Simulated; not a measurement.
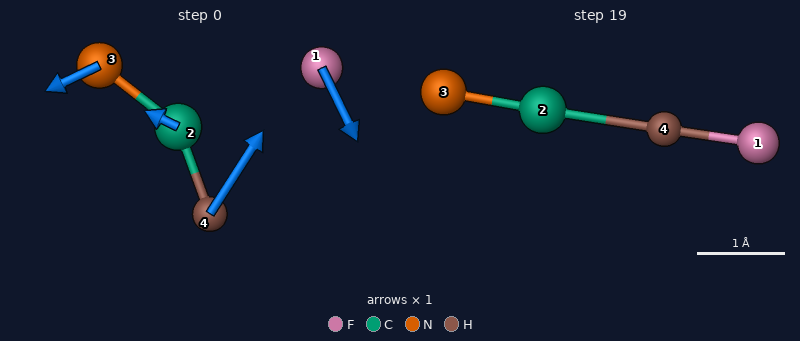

The structure of CHFN (charge −1) (coarse preliminary run) before (left) and after (right) a relaxation, at one scale. The blue arrows give the displacements, at their true length.

The picture is a ball-and-stick view, seen face on.

Theory: RKS PBE-D4/def2-SVPD.

Input
```yaml
crystal:
  periodic: [false, false, false]
  atoms:
    - {symbol: F, position_ang: [0.061600, -0.206900, -1.497500]}
    - {symbol: C, position_ang: [-0.012400, 0.061000, 0.291000]}
    - {symbol: N, position_ang: [-0.323400, 1.103300, 0.712300]}
    - {symbol: H, position_ang: [0.274200, -0.957400, 0.494300]}
basis:
  gaussian: {orbitals: def2-SVPD}
total_charge: -1
hamiltonian: {xc: pbe, dispersion: d4}
relax: {f_tol: 0.03, max_steps: 250}
```

Launched with:
```bash
dft run in.yaml --threads 2 --pin off --events-out ev --progress --plain --max-ram 5222MiB
```

> Describe what moved and what it gained.

H4 moves most after the best rigid fit: 1.17 Å. By element the largest moves are H 1.17 Å, F 0.97 Å, N 0.72 Å, C 0.46 Å. Some distances before and after: F1–H4 2.139 → 1.111 Å, F1–C2 1.810 → 2.547 Å, C2–H4 1.077 → 1.436 Å, C2–N3 1.166 → 1.179 Å. New bonds form: F1–H4 (2.14 → 1.11 Å). After 18 accepted moves (19 points after the start) the energy has fallen by 28.8 kcal/mol. Largest force component: 2.5 eV/Å at the start, 0.028 eV/Å at the end. The line search rejected the trial step at point 9 of the run, counted from 0.

The run behind this (4 atoms in its input) took 15 s (wall time) on 2 threads of Intel Xeon Platinum 8259CL. The host was shared, so the time is rough. The program was a development build.
